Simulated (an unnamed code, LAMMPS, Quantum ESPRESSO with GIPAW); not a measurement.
# NMR parameters of a model of silicate glass, Si5K10O15, part 3 of 3

LAMMPS, the unnamed code and Quantum ESPRESSO with GIPAW; PBE.

So far. Step 3 (Field gradients): The largest coupling is 8.2 MHz, on K8 (K[6]).

### 5. Magnetic response

Level of this step: DFT, PBE, plane-wave PAW (pslibrary 1.0.0 recipes), scalar-relativistic, GIPAW shieldings (Quantum ESPRESSO with GIPAW).

Linear response to a magnetic field of long wavelength gives the induced current, and from it the shielding tensor of every atom at once.

nmr.in reads:

```
&inputgipaw
  job = 'nmr'
  prefix = 'x'
  tmp_dir = './tmp/'
  restart_mode = 'from_scratch'
  verbosity = 'low'
  q_gipaw = 0.01
  spline_ps = .true.
  conv_threshold = 1.0d-12
  use_nmr_macroscopic_shape = .false.
  pawproj(1) = .true.
  pawproj(2) = .true.
  pawproj(3) = .true.
/
```

The run is started by

```
mpirun -np 4 gipaw.x -in nmr.in > nmr.out
```

Output:

```text
[banner, memory and clock lines left out]
[a note of our patched build left out]

     Parallelizing q-star over 1 images

     IMPORTANT: XC functional enforced from input :
     Exchange-correlation= PBE
                           (   1   4   3   4   0   0   0)
     Any further DFT definition will be discarded
     Please, verify this is what you really want

     Check: negative core charge=   -0.000003
[...]
projs nearly linearly dependent: l=0  n1,n2= 1, 2  s=  0.99585241
[...]
alpha_pv=     58.2152 eV

     spline_ps is .false., expect some extrapolation errors

     q-space interpolation up to    60.00 Rydberg

     GIPAW job: nmr
     NMR macroscopic correction: no
[...]
Computing the magnetic susceptibility     isolve=0    ethr=  0.1000E-11
     Starting from scratch
     k-point #    1 of     1      pool #  1

     End of magnetic susceptibility calculation

     f-sum rule (1st term):
          -200.0971          0.1336          0.1229
             0.1315       -199.9749          0.1611
             0.1227          0.1617       -200.0132

     f-sum rule (2nd term):
            -3.4173         -0.0005         -0.0011
            -0.0005         -3.4234          0.0008
            -0.0013          0.0008         -3.4158

     f-sum rule (should be  -203.4663):
          -203.5144          0.1331          0.1219
             0.1310       -203.3983          0.1619
             0.1214          0.1625       -203.4290

[... susceptibilities left out ...]
     Contributions to the NMR chemical shifts: -------------------------------

     Macroscopic shape contribution in ppm:                    0.00
             0.0000          0.0000          0.0000
             0.0000          0.0000          0.0000
             0.0000          0.0000          0.0000

     Core contribution in ppm:

     Atom  1  Si  pos: (  0.024058  0.052746  0.119247)  core sigma:         837.79
     Atom  2  Si  pos: (  0.141018  0.411324  0.581966)  core sigma:         837.79
     Atom  3  Si  pos: (  0.914231  0.617319  0.843019)  core sigma:         837.79
     Atom  4  Si  pos: (  0.489124  0.326888  0.606209)  core sigma:         837.79
     Atom  5  Si  pos: (  0.616775  0.428841  0.943281)  core sigma:         837.79
     Atom  6  K   pos: (  0.807896  0.470574  0.255007)  core sigma:        1193.41
     Atom  7  K   pos: (  0.383035  0.626464  0.283611)  core sigma:        1193.41
     Atom  8  K   pos: (  0.633940  0.029094  0.085917)  core sigma:        1193.41
     Atom  9  K   pos: (  0.894421  0.200433  0.882460)  core sigma:        1193.41
     Atom 10  K   pos: (  0.314365  0.249074  0.271982)  core sigma:        1193.41
[...]
Atom 15  K   pos: (  0.535682  0.679087  0.662424)  core sigma:        1193.41
     Atom 16  O   pos: (  0.819275  0.731076  0.731839)  core sigma:         271.07
     Atom 17  O   pos: (  0.503533  0.574488  0.972920)  core sigma:         271.07
     Atom 18  O   pos: (  0.020631  0.742721  0.921332)  core sigma:         271.07
     Atom 19  O   pos: (  0.160974  0.804062  0.155575)  core sigma:         271.07
     Atom 20  O   pos: (  0.046652  0.532708  0.706492)  core sigma:         271.07
[...]
Atom 30  O   pos: (  0.473918  0.141110  0.579228)  core sigma:         271.07

     Bare contribution in ppm:

     Atom  1  Si  pos: (  0.024058  0.052746  0.119247)  bare sigma:         -27.66
[...]
Atom  2  Si  pos: (  0.141018  0.411324  0.581966)  bare sigma:         -27.32
[...]
Atom  3  Si  pos: (  0.914231  0.617319  0.843019)  bare sigma:         -27.18
[...]
Atom  4  Si  pos: (  0.489124  0.326888  0.606209)  bare sigma:         -27.41
[...]
Atom  5  Si  pos: (  0.616775  0.428841  0.943281)  bare sigma:         -27.35
[...]
Si      5    anisotropy:    127.92    eta:    0.6028
[...]
Atom  6  K   pos: (  0.807896  0.470574  0.255007)  Total sigma:        1202.93
[...]
K       6    anisotropy:    -19.56    eta:    0.2119
[...]
Atom  7  K   pos: (  0.383035  0.626464  0.283611)  Total sigma:        1171.28
[...]
K       7    anisotropy:    -62.43    eta:    0.3421
[...]
Atom  8  K   pos: (  0.633940  0.029094  0.085917)  Total sigma:        1146.51
[...]
K       8    anisotropy:    -99.22    eta:    0.1737
[...]
Atom  9  K   pos: (  0.894421  0.200433  0.882460)  Total sigma:        1126.50
[...]
K       9    anisotropy:    -49.94    eta:    0.3319
[...]
Atom 10  K   pos: (  0.314365  0.249074  0.271982)  Total sigma:        1157.36
[...]
K      10    anisotropy:    -41.10    eta:    0.4850
[...]
Atom 11  K   pos: (  0.790708  0.164560  0.504447)  Total sigma:        1155.54
[...]
K      11    anisotropy:    -82.06    eta:    0.7637
[...]
Atom 12  K   pos: (  1.066669 -0.076236  0.527220)  Total sigma:        1140.63
[...]
K      12    anisotropy:    -43.48    eta:    0.8710
[...]
Atom 13  K   pos: (  0.164957  0.530797 -0.021585)  Total sigma:        1165.42
[...]
K      13    anisotropy:     56.34    eta:    0.7404
[...]
Atom 14  K   pos: (  0.273932  0.117709  0.828064)  Total sigma:        1179.06
[...]
K      14    anisotropy:     87.69    eta:    0.3904
[...]
Atom 15  K   pos: (  0.535682  0.679087  0.662424)  Total sigma:        1156.32
[...]
K      15    anisotropy:     41.79    eta:    0.8087
[...]
Atom 16  O   pos: (  0.819275  0.731076  0.731839)  Total sigma:         154.02
[...]
O      16    anisotropy:     40.07    eta:    0.7555
[...]
Atom 17  O   pos: (  0.503533  0.574488  0.972920)  Total sigma:         131.93
[...]
O      17    anisotropy:    -31.11    eta:    0.9928
[...]
Atom 18  O   pos: (  0.020631  0.742721  0.921332)  Total sigma:         165.87
[...]
O      18    anisotropy:     33.50    eta:    0.4482
[...]
Atom 19  O   pos: (  0.160974  0.804062  0.155575)  Total sigma:         124.01
[...]
O      19    anisotropy:    -50.85    eta:    0.6938
[...]
Atom 20  O   pos: (  0.046652  0.532708  0.706492)  Total sigma:         182.36
[...]
O      20    anisotropy:     62.22    eta:    0.3063
[...]
Atom 21  O   pos: (  0.038526  0.235282  0.067168)  Total sigma:         137.86
[...]
O      21    anisotropy:     55.42    eta:    0.7848
[...]
Atom 22  O   pos: (  0.560890  0.320335  0.056459)  Total sigma:         152.38
[...]
O      22    anisotropy:     76.42    eta:    0.6245
[...]
Atom 23  O   pos: (  0.604224  0.358321  0.761953)  Total sigma:         175.92
[...]
O      23    anisotropy:     65.91    eta:    0.0891
[...]
Atom 24  O   pos: (  0.319053  0.405584  0.667402)  Total sigma:         156.98
[...]
O      24    anisotropy:     44.16    eta:    0.5977
[...]
Atom 25  O   pos: (  0.804429  0.497091  0.948164)  Total sigma:         168.63
[...]
O      25    anisotropy:     43.22    eta:    0.8703
[...]
Atom 26  O   pos: (  0.558427  0.424686  0.461763)  Total sigma:         151.99
[...]
O      26    anisotropy:    -59.10    eta:    0.7909
[...]
Atom 27  O   pos: (  0.150220  0.488684  0.412785)  Total sigma:         141.67
[...]
O      27    anisotropy:    -56.79    eta:    0.6852
[...]
Atom 28  O   pos: (  0.871809 -0.016581  0.274699)  Total sigma:         129.30
[...]
O      28    anisotropy:    -15.47    eta:    0.3316
[...]
Atom 29  O   pos: (  0.067664  0.240229  0.594176)  Total sigma:         137.86
[...]
Atom 30  O   pos: (  0.473918  0.141110  0.579228)  Total sigma:         152.71
[...]
O      30    anisotropy:     53.72    eta:    0.9779
[...]
```

This build of gipaw.x prints that it isn't audited and that its numbers are no references by themselves.

The f-sum rule, a check on cutoff and mesh, is missed by at most 0.068 electrons on its diagonal, or 0.002 an atom. Its off-diagonal terms don't vanish on a single k-point.

### 6. NMR parameters atom by atom

A spectrum shows classes of sites and no single atoms, so each atom is labelled by its neighbours.

To turn shieldings into shifts, lines fitted to measured solids are used. 29Si: δ = (307.6 − σ) / 1.246, zero at TMS, fitted to 11 measured sites in Al2Si2O5(OH)4, Al2SiO5, BaSiO3, Li2Si2O5, LiAlSi2O6, Mg3Si4O10(OH)2, Na2Si2O5, SiO2 and SrLi2SiO4 and others, with a scatter of 1.4 ppm (standard error over the points kept). Those crystals were relaxed in atoms and cell by the unnamed code on the PAW set used for this model (soft_1). The σ that goes into the line is σ_iso plus the shape term of a spherical sample, 8.1 ppm here. The silicon line rests on four-coordinate oxides alone.

The shieldings hold no macroscopic shape term. Neighbours count within bond cut-offs, each next neighbour once, also across a shared edge; Qn counts bridges to any network cation, and angles are those at anions between two network cations; modifiers count anions within a fixed reach (Li 2.6, Na and Ca 3.0, Sr 3.2, Ba 3.4, K 3.45 Å to O), and bonds to H stay out of an anion's mean; (×n) marks like atoms. Qn is a tetrahedron with n bridging anions; a number in brackets is a coordination number. C_Q is for 17O and 39K.

```
atom       surroundings    further  mean bond (Å)  bridge angle (°)  σ_iso (ppm)  span (ppm)  δ_iso (ppm)  C_Q (MHz)   η_Q
 Si1                 Q1  next 1 Si          1.668               153        390.9       116.0        -73.3          -     -
 Si2                 Q2  next 2 Si          1.657               148        404.3       155.4        -84.1          -     -
 Si3                 Q3  next 3 Si          1.648               151        418.7       108.5        -95.6          -     -
 Si4                 Q2  next 2 Si          1.660               139        394.6       145.2        -76.4          -     -
 Si5                 Q2  next 2 Si          1.658               142        400.0       153.6        -80.6          -     -
  K6               K[6]          -          3.038                 -       1202.9        20.9            -       1.43  0.28
  K7               K[4]          -          2.723                 -       1171.3        69.6            -       6.29  0.56
  K8               K[6]          -          2.948                 -       1146.5       105.0            -       8.19  0.30
  K9               K[8]          -          2.875                 -       1126.5        55.5            -      -3.24  0.67
 K10               K[6]          -          2.914                 -       1157.4        47.7            -      -3.77  0.89
 K11               K[6]          -          2.923                 -       1155.5       102.9            -       5.26  0.43
 K12               K[6]          -          2.780                 -       1140.6        56.1            -       5.77  0.44
 K13               K[6]          -          2.814                 -       1165.4        70.3            -       2.50  0.87
 K14               K[5]          -          2.823                 -       1179.1        99.1            -      -6.40  0.19
 K15               K[6]          -          2.818                 -       1156.3        53.0            -       2.93  0.49
 O16  non-bridging Si-O   near 5 K          1.598                 -        154.0           -            -      -3.01  0.41
 O17  non-bridging Si-O   near 4 K          1.612                 -        131.9           -            -      -2.78  0.29
 O18   bridging Si-O-Si   near 4 K          1.706               153        165.9           -            -      -5.57  0.15
 O19  non-bridging Si-O   near 4 K          1.635                 -        124.0           -            -      -2.97  0.17
 O20   bridging Si-O-Si   near 3 K          1.685               165        182.4           -            -      -6.11  0.04
 O21  non-bridging Si-O   near 5 K          1.643                 -        137.9           -            -      -3.07  0.15
 O22  non-bridging Si-O   near 4 K          1.613                 -        152.4           -            -      -2.58  0.31
 O23   bridging Si-O-Si   near 3 K          1.687               147        175.9           -            -      -5.64  0.29
 O24   bridging Si-O-Si   near 3 K          1.703               131        157.0           -            -      -4.92  0.43
 O25   bridging Si-O-Si   near 3 K          1.698               137        168.6           -            -      -5.34  0.30
 O26  non-bridging Si-O   near 5 K          1.619                 -        152.0           -            -      -2.96  0.24
 O27  non-bridging Si-O   near 4 K          1.607                 -        141.7           -            -      -2.81  0.22
 O28  non-bridging Si-O   near 4 K          1.641                 -        129.3           -            -      -3.18  0.04
 O29  non-bridging Si-O   near 4 K          1.610                 -        137.9           -            -      -2.73  0.10
 O30  non-bridging Si-O   near 4 K          1.625                 -        152.7           -            -      -3.09  0.07
```

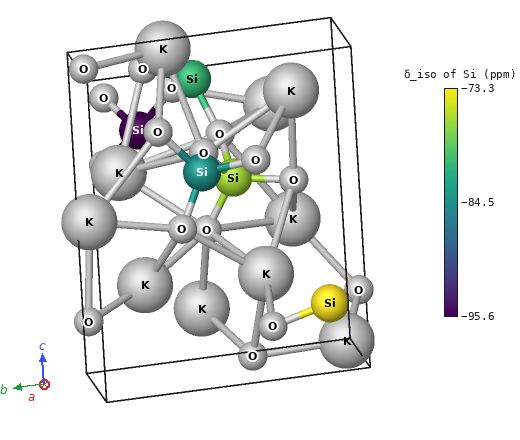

The Si atoms coloured by δ_iso. Some periodic images of atoms are drawn too.

Gathered by surroundings (P_Q = |C_Q| (1 + η²/3)^½):

```
nucleus       surroundings  atoms  scale  mean (ppm)       range (ppm)  mean P_Q (MHz)
   29Si                 Q1      1  δ_iso       -73.3                 -               -
   29Si                 Q2      3  δ_iso       -80.4    -84.1 to -76.4               -
   29Si                 Q3      1  δ_iso       -95.6                 -               -
    17O  non-bridging Si-O     10  σ_iso       141.4    124.0 to 154.0            2.94
    17O   bridging Si-O-Si      5  σ_iso       169.9    157.0 to 182.4            5.58
    39K               K[8]      1  σ_iso      1126.5                 -            3.47
    39K               K[6]      7  σ_iso      1160.7  1140.6 to 1202.9            4.46
    39K               K[4]      1  σ_iso      1171.3                 -            6.61
    39K               K[5]      1  σ_iso      1179.1                 -            6.44
```

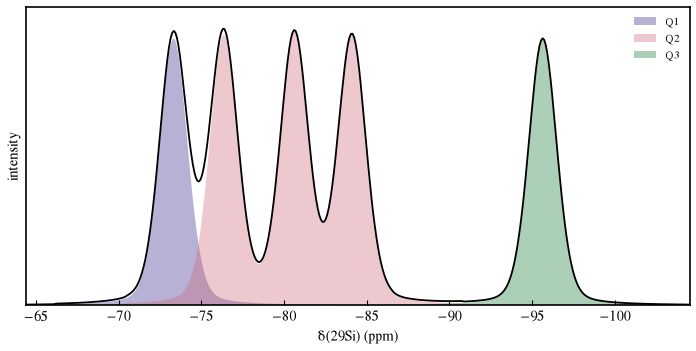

Simulated spectrum: 29Si MAS at 30 kHz, 7.05 T (59.7 MHz), lines broadened by 2 ppm; rigid lattice, with dipolar and J couplings left out. Well-separated maxima, weaker and overlapping ones left out (ppm: height): -73.3: 0.99, -76.3: 1.00, -80.6: 1.00, -84.1: 0.98, -95.6: 0.97.

### 7. What came out

| Property | Result |
| --- | --- |
| non-bridging anions per network cation | 2.00 |
| 29Si in Q1 | 1 atom, mean δ_iso -73.3 ppm |
| 29Si in Q2 | 3 atoms, mean δ_iso -80.4 ppm |
| 29Si in Q3 | 1 atom, mean δ_iso -95.6 ppm |
| 17O, non-bridging Si-O | 10 atoms, mean σ_iso 141.4 ppm, mean P_Q 2.94 MHz |
| 17O, bridging Si-O-Si | 5 atoms, mean σ_iso 169.9 ppm, mean P_Q 5.58 MHz |
| 39K, K with 8 neighbours | 1 atom, mean σ_iso 1126.5 ppm, mean P_Q 3.47 MHz |
| 39K, K with 6 neighbours | 7 atoms, mean σ_iso 1160.7 ppm, mean P_Q 4.46 MHz |
| 39K, K with 4 neighbours | 1 atom, mean σ_iso 1171.3 ppm, mean P_Q 6.61 MHz |
| 39K, K with 5 neighbours | 1 atom, mean σ_iso 1179.1 ppm, mean P_Q 6.44 MHz |

The 30 atoms fall into 9 classes of surroundings; 29Si covers δ_iso -95.6 to -73.3 ppm over Q1, Q2 and Q3. The mean 29Si shift falls with the number of bridging anions, by 7 to 15 ppm per bridge from Q1 to Q3, the order on which Qn assignments rest, though with so few atoms angles weigh in as well. Non-bridging oxygens have smaller couplings than bridging ones (mean P_Q 2.9 against 5.6 MHz), as their bonds to the modifiers are more ionic. The 39K classes overlap, and bond length explains only part of their spread (correlation with the shift (read from the shieldings) -0.27 over 10 atoms). The cell grew by 8.8 % in volume. A cell this small, quenched at 20 K/ps, samples local units but gives no reliable shares of them. Strain and the lack of motion tend to raise the couplings of tetrahedral and modifier sites above measured ones. In tests on four oxide crystals this set-up gave field gradients 4 to 9 % above those of a second PAW code at oxygen, and 6 % below at Al in corundum. The response used a single k-point, (¼, ¼, ¼). In tests on three oxide cells of about 25 atoms that left errors of 1 to 3.5 ppm on Si and Al, under 1 ppm on B, Li and H and 5 to 12 ppm on O (r.m.s., against a shifted 2×2×2 mesh); other nuclei were not tested. Spans missed by up to 10 ppm on Si and Al and by tens of ppm on O, so none are given for anions.

[Banner, clock, file and message-heading lines were taken out of the pw.x and gipaw.x logs.]

[Logs are printed without paths, hosts, clocks, repeated set-up lines and the standing remarks that a program may print on its own settings, such as how far it seeks lower states.]

[Hosts, paths, dates, database ids (printed as entryN), source tags and the programs' standing remarks are cut or masked in the printed files.]

[Where a shifted k mesh is named, it is that of the shielding runs; field gradients and relaxations by the unnamed code can have run on the unshifted mesh.]

[This study's Quantum ESPRESSO runs used a patched development version (8.0dev).]
